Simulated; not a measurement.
# Layer-resolved density of states of K/Co(0001)

The density of states of K/Co(0001), projected onto the atoms of each layer (PBE, 6 × 6 k-points in the plane). Symbols along the top name the layers, the dashed line is the Fermi level. The brightest or darkest 1 % of values share one colour.

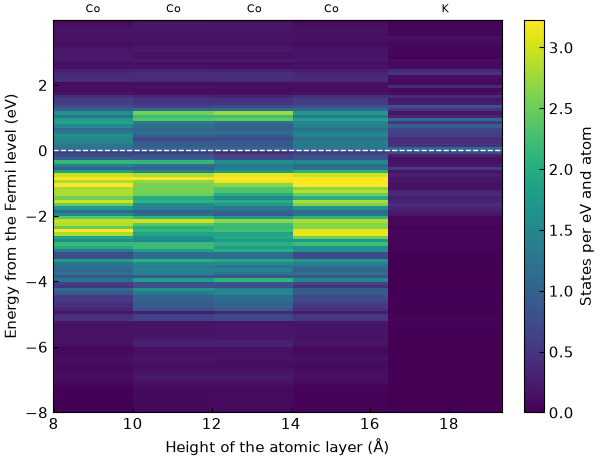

The filled K states in this window gather around −1.6 eV: 51 % of them lie within 0.75 eV of it. Within 1 eV of the Fermi level the Co layers at 9.0 and 15.0 Å have the most states, 1.65 per eV and atom, and the K layer at 17.9 Å (one atom a cell, where full layers have four) the fewest, 0.48. There is one K atom to 21.8 Å² of surface. K sits on the upper face alone, in fcc hollows; whether it would rather sit elsewhere isn't told here. The lower face is bare.

Values given without a source come from calculations.

Run time: 6.3 min on 4 threads of Arm Neoverse V1, shared host (relaxation of atoms and DOS, PBE, spin-polarised, KCo16, 17 atoms, k-mesh 6×6×1, cutoff 420 eV).
